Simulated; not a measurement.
## Electronic structure of GeH3O2···NH3 (doublet) in real space

Input file:

```
crystal:
  periodic: [false, false, false]
  atoms:
    - { symbol: Ge, position_ang: [-0.0504, 0.039586, -0.104301] }
    - { symbol: H, position_ang: [-0.13307, 0.076494, 1.44825] }
    - { symbol: O, position_ang: [1.644585, -0.05279, -0.693647] }
    - { symbol: H, position_ang: [1.995944, -0.955525, -0.579227] }
    - { symbol: H, position_ang: [-0.615273, 1.294818, -0.801883] }
    - { symbol: O, position_ang: [-0.925577, -1.429403, -0.676564] }
    - { symbol: H, position_ang: [-1.235885, -1.953152, 0.084778] }
    - { symbol: "N", position_ang: [-0.355149, 0.151438, 3.692229] }
    - { symbol: H, position_ang: [-0.087695, -0.839195, 3.901313] }
    - { symbol: H, position_ang: [0.565122, 0.62613, 3.850952] }
magnetization:
  spin_polarized: true
  initial_magnetization: 1
basis:
  gaussian: { orbitals: def2-SVP }
hamiltonian:
  xc: pbe
relax:
  f_tol: 0.03
  max_steps: 50
output:
  orbitals: {}
```

Run with:

```sh
dft run input.yaml --threads 4 --pin off --max-ram 5120MiB --backend cpu --events-out ev --progress --plain --runs-dir out
```

The fields are those of the run's last geometry, not of the input's.

Computed with UKS PBE/def2-SVP.

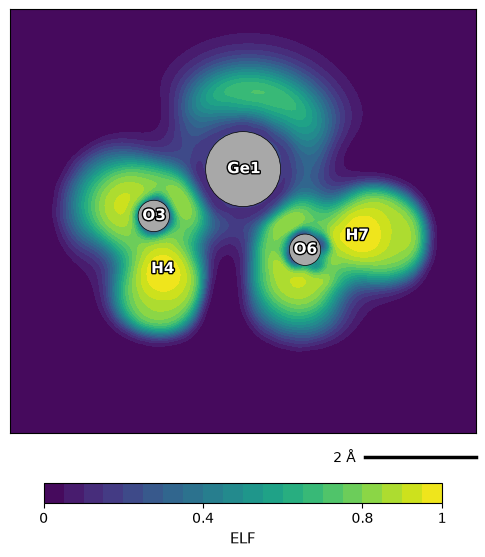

Figure 1. Electron localisation function on the plane of atoms O3, Ge1 and O6. Grey discs cover the atomic cores.

> What do the fields say about this system?

The section cuts through Ge, O and H sites.
Ge–O (1.81 Å): the ELF peaks at about 0.85 in the valence shell of O, 0.6 Å from its nucleus, and is about 0.35 at the midpoint.
O–H (0.98 Å): the ELF climbs to about 1 towards the hydrogen, as it does in any bond to H: an ordinary covalent bond to hydrogen.
The ELF also peaks beside O6 and O3, away from the bonds: non-bonding electrons, paired or unpaired.

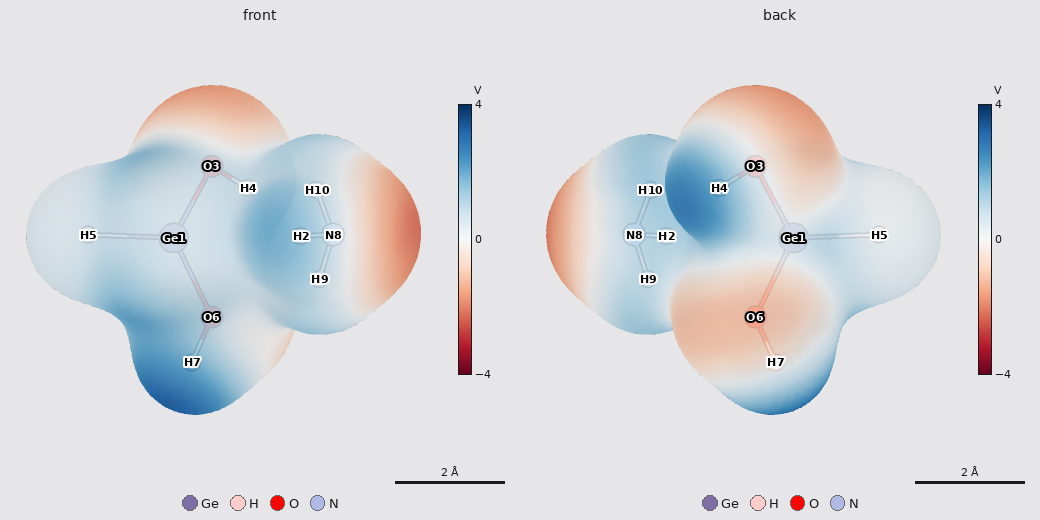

Figure 2. The electrostatic potential painted on the density surface at 0.004 e/bohr³, seen from the front and from behind; the colour scale runs from red (negative) to blue (positive).

> Which sites attract a positive test charge, and which a negative one?

A positive charge is drawn to the negative regions and a negative charge to the positive ones. The most negative region (about −2.1 V) lies over N8, the most positive (about +3.2 V) over H7. N8 is a likely acceptor of a hydrogen bond.

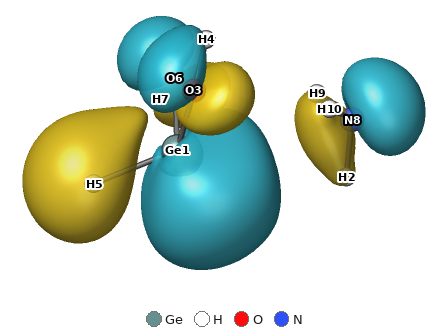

Figure 3. One frontier orbital at ±0.08 Å⁻³ᐟ² (yellow and cyan are the two phases), seen from one side.

> Which orbital is it: HOMO (α) or LUMO (α)?

The HOMO (α), at −4.81 eV. Its weight (Hirshfeld) is mainly on Ge1 (about 50 %), H5 (about 15 %), N8 (about 10 %), O6 (about 10 %) and O3 (about 10 %).

Cost: the PBE/def2-SVP relaxation behind this (10 atoms in its input) took 55 s of wall time on 4 threads of Arm Neoverse V1, with a peak memory of 0.17 GiB. The host was shared, so the time is rough. The program was a development build.
